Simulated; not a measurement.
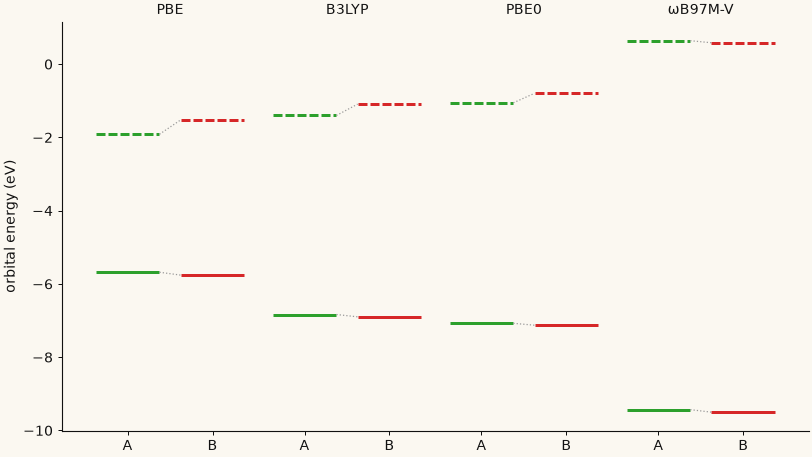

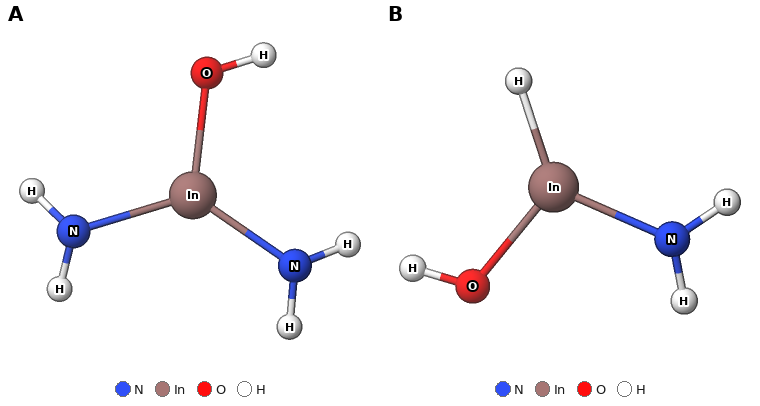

One change: A, InN₂H₅O (SMILES [NH2][In]([NH2])[OH]), becomes B, InNH₄O (SMILES [NH2][InH][OH]). NH₂ on In is replaced by H. HOMO (solid) and LUMO (dashed) computed in def2-TZVPP at PBE0-D4/def2-TZVP geometries, both minima by their frequencies, gas phase. Empty levels above zero depend strongly on the basis.

What does the change do to HOMO and LUMO?

PBE: the HOMO falls by 0.08 eV, the LUMO rises by 0.39 eV, and the separation goes from 3.77 to 4.24 eV. B3LYP: the HOMO falls by 0.06 eV, the LUMO rises by 0.31 eV, and the separation goes from 5.43 to 5.81 eV. PBE0: the HOMO falls by 0.05 eV, the LUMO rises by 0.26 eV, and the separation goes from 6.02 to 6.33 eV. ωB97M-V: the HOMO falls by 0.07 eV, the LUMO falls by 0.06 eV, and the separation goes from 10.07 to 10.09 eV.

Do the functionals agree on the effect?

Not on every direction; the HOMO shift lies between −0.08 and −0.05 eV and the LUMO shift between −0.06 and 0.39 eV, while the separations themselves differ by up to 6.3 eV between functionals.

Known limits of this run: core potentials past krypton; spin-orbit coupling is left out, and with In it can shift these values.
